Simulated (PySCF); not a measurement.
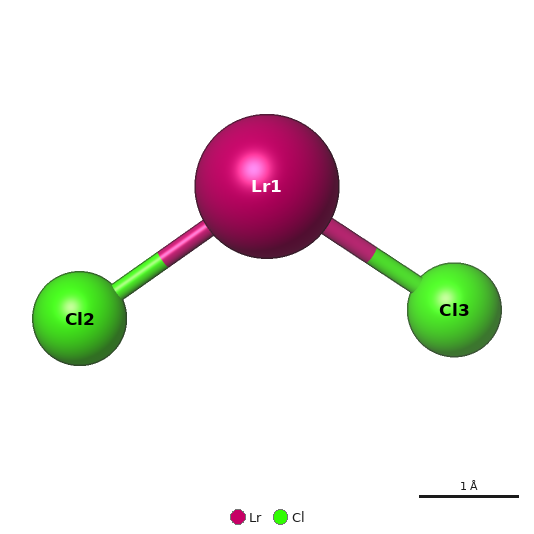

Orthographic view. Atoms fade into the background with distance from the viewer. State: charge +1, singlet. The computed structure is the end point of a B3LYP/RSC97/def2-SVP with core potentials optimisation.

Write a Z-matrix (Å, degrees) in the order of the atom numbers, with these reference atoms: 2 to 1; 3 to 1, 2.

```
Lr 
Cl   1   2.358
Cl   1   2.358   2   108.6
```

The search tried a few shapes and spins; others may lie lower.

Time and hardware: the calculation behind this (3 atoms in its input) took 2.6 min of wall time on 2 threads (processor not recorded).
